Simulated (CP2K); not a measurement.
# C2H6Cl2Si (dichlorodimethylsilane): PM6

What is the vertical ionisation energy of C2H6Cl2Si (dichlorodimethylsilane) at PM6? 

Program for the calculation: CP2K 2026.2.

3 further runs of the same task are left out: 1 that didn't finish, 2 set aside as unsound or not needed.

**1. Starting point**

The species is C2H6Cl2Si (11 atoms), meant as a singlet with charge 0. As SMILES, `C[Si](C)(Cl)Cl`. Geometry: relaxed at PBE0-D4/def2-TZVP.

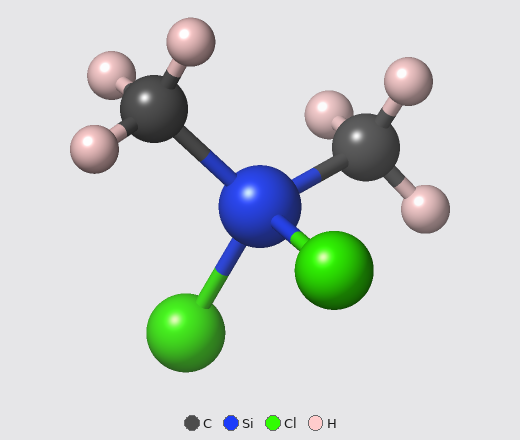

The structure, seen from a chosen angle (carbon dark grey, silicon blue, chlorine green, hydrogen pink).

**2. The energy at PM6**

qs.inp

```
&force_eval
  method QS
  &dft
    charge 0
    multiplicity 1
    # Quickstep
    &qs
      method PM6
      eps_default 1.0E-10
      &se
        &coulomb
          cutoff [angstrom] 50
          rc_range [angstrom] 0
        &end coulomb
        &exchange
          cutoff [angstrom] 50
          rc_range [angstrom] 0
        &end exchange
      &end se
    &end qs
    # isolated system
    &poisson
      periodic NONE
      poisson_solver ANALYTIC
    &end poisson
    &scf
      scf_guess ATOMIC
      eps_scf 1.0E-06
      max_scf 30
      &ot ON
        minimizer DIIS
        preconditioner FULL_ALL
      &end ot
      &outer_scf
        eps_scf 1.0E-06
        max_scf 10
      &end outer_scf
    &end scf
    &print
      &moments
        periodic F
        reference COM
        max_moment 1
      &end moments
      &mo_cubes
        nlumo 5
        nhomo -1
        write_cube F
      &end mo_cubes
      &hirshfeld OFF
      &end hirshfeld
    &end print
  &end dft
  &subsys
    &cell
      abc [angstrom] 14.5 14.1 14
      periodic NONE
    &end cell
    &coord
      C     -1.474780     0.260330     0.569630
      Si     0.049440     0.400780    -0.470390
      C      1.413930    -0.753620     0.009340
      Cl    -0.457830     0.039560    -2.432040
      Cl     0.750400     2.332220    -0.351670
      H     -1.240880     0.476080     1.614990
      H     -2.234960     0.966850     0.231850
      H     -1.886320    -0.749770     0.503510
      H      1.724400    -0.565080     1.039920
      H      2.278000    -0.616910    -0.643230
      H      1.078600    -1.790430    -0.071900
    &end coord
    &topology
      &center_coordinates
      &end center_coordinates
    &end topology
  &end subsys
&end force_eval
&global
  project_name qs
  run_type ENERGY
  print_level MEDIUM
&end global
```

On the command line:

```
$ OMP_NUM_THREADS=1 cp2k.psmp -i qs.inp > qs.out 2>&1
```

The program printed:

```text
CP2K| version string:                                       CP2K version 2026.2
[...]
 GLOBAL| Method name                                                        CP2K
[...]
 GLOBAL| Run type                                                         ENERGY
[...]
                             - Atoms:                                         11
[...]
                             - Spherical basis functions:                     41
[...]
 Number of electrons:                                                         32
[...]
     1 OT DIIS     0.15E+00    0.0     0.25770380       -28.3498839880 -2.83E+01
[...]
     7 OT DIIS     0.15E+00    0.0     0.00000051       -33.5261237130 -3.93E-10
  *** SCF run converged in     7 steps ***
  Core-core repulsion energy [eV]:                           2074.31422201502846
  Core Hamiltonian energy [eV]:                             -1455.21971589227837
  Two-electron integral energy [eV]:                        -3062.77345539857015
  Electronic energy [eV]:                                   -2986.60644359156367
  Total energy [eV]:                                         -912.29222157653510
  Atomic reference energy [eV]:                               907.72353360381680
  Heat of formation [kcal/mol]:                              -105.35645587126392
[...]
 SE_DIPOLE| Moment [Debye]          0.19779824       1.60351828      -1.88196153
 SE_DIPOLE| Derivative [a.u.]       0.00000000       0.00000000       0.00000000
 *** WARNING in qs_scf_post_se.F:140 :: Printing of MO cube files not ***
 *** implemented for Semi-Empirical method.                           ***
 ENERGY| Total FORCE_EVAL ( QS ) energy [hartree]            -33.526123712988891
[...]
```

Run time: 0.58 s. Hardware: 1 thread of Arm Neoverse V1, shared host.

**3. The doublet cation**

job.inp

```
&GLOBAL
    PROJECT job
    RUN_TYPE ENERGY
    PRINT_LEVEL MEDIUM
&END GLOBAL

&FORCE_EVAL
    METHOD QUICKSTEP
    &DFT
        CHARGE 1
        MULTIPLICITY 2
        LSD T
        &QS
            METHOD PM6
            EPS_DEFAULT 1.0E-10
            &SE
                &COULOMB
                    CUTOFF [angstrom] 50
                    RC_RANGE [angstrom] 0
                &END COULOMB
                &EXCHANGE
                    CUTOFF [angstrom] 50
                    RC_RANGE [angstrom] 0
                &END EXCHANGE
            &END SE
        &END QS
        &POISSON
            PERIODIC NONE
            POISSON_SOLVER ANALYTIC
        &END POISSON
        &SCF
            SCF_GUESS ATOMIC
            EPS_SCF 1.0E-06
            MAX_SCF 30
            &OT
                MINIMIZER DIIS
                PRECONDITIONER FULL_ALL
            &END OT
            &OUTER_SCF
                EPS_SCF 1.0E-06
                MAX_SCF 10
            &END OUTER_SCF
        &END SCF
        &PRINT
            &MOMENTS
                PERIODIC F
                REFERENCE COM
                MAX_MOMENT 1
            &END MOMENTS
            &MO_CUBES
                NLUMO 5
                NHOMO -1
                WRITE_CUBE F
            &END MO_CUBES
            &HIRSHFELD OFF
            &END HIRSHFELD
        &END PRINT
    &END DFT
    &SUBSYS
        &CELL
            ABC 14.5 14.1 14
            PERIODIC NONE
        &END CELL
        &COORD
            C     -1.474780     0.260330     0.569630
            Si     0.049440     0.400780    -0.470390
            C      1.413930    -0.753620     0.009340
            Cl    -0.457830     0.039560    -2.432040
            Cl     0.750400     2.332220    -0.351670
            H     -1.240880     0.476080     1.614990
            H     -2.234960     0.966850     0.231850
            H     -1.886320    -0.749770     0.503510
            H      1.724400    -0.565080     1.039920
            H      2.278000    -0.616910    -0.643230
            H      1.078600    -1.790430    -0.071900
        &END COORD
        &TOPOLOGY
            &CENTER_COORDINATES
            &END CENTER_COORDINATES
        &END TOPOLOGY
    &END SUBSYS
&END FORCE_EVAL
```

On the command line:

```
$ OMP_NUM_THREADS=1 cp2k.psmp -i job.inp > job.out 2>&1
```

The program printed:

```text
CP2K| version string:                                       CP2K version 2026.2
[...]
 GLOBAL| Method name                                                        CP2K
[...]
 GLOBAL| Run type                                                         ENERGY
[...]
                             - Atoms:                                         11
[...]
                             - Spherical basis functions:                     41
[...]
 Number of electrons:                                                         16
[...]
     1 OT DIIS     0.15E+00    0.0     0.12935394       -28.0868271393 -2.81E+01
[...]
    18 OT DIIS     0.15E+00    0.0     0.00000090       -33.1480862203 -5.57E-09
  *** SCF run converged in    18 steps ***
  Core-core repulsion energy [eV]:                           2074.31422201502846
  Core Hamiltonian energy [eV]:                             -1422.05503876687430
  Two-electron integral energy [eV]:                        -3108.52896299798840
  Electronic energy [eV]:                                   -2976.31952026586850
  Total energy [eV]:                                         -902.00529825084016
  Atomic reference energy [eV]:                               907.72353360381680
  Heat of formation [kcal/mol]:                               131.86565031906616
[...]
 SE_DIPOLE| Moment [Debye]          0.48797267       3.95152897      -4.63838626
 SE_DIPOLE| Derivative [a.u.]       0.00000000       0.00000000       0.00000000
 *** WARNING in qs_scf_post_se.F:140 :: Printing of MO cube files not ***
 *** implemented for Semi-Empirical method.                           ***
 ENERGY| Total FORCE_EVAL ( QS ) energy [hartree]            -33.148086220301195
[...]
```

Wall time 1.1 s (1 thread of Arm Neoverse V1, shared host).

**4. Outcome**

Level: PM6.

| quantity | value |
| --- | --- |
| singlet C2H6Cl2Si: total energy | -33.52612 Eh |
| singlet C2H6Cl2Si: dipole moment | 2.48 D |
| singlet C2H6Cl2Si: heat of formation | -105.4 kcal/mol |
| doublet cation: total energy | -33.14809 Eh |
| doublet cation: heat of formation | 131.9 kcal/mol |
| vertical ionisation energy (to the doublet cation) | 10.287 eV |

**Reading.** The vertical ionisation energy comes to 10.29 eV (993 kJ/mol).
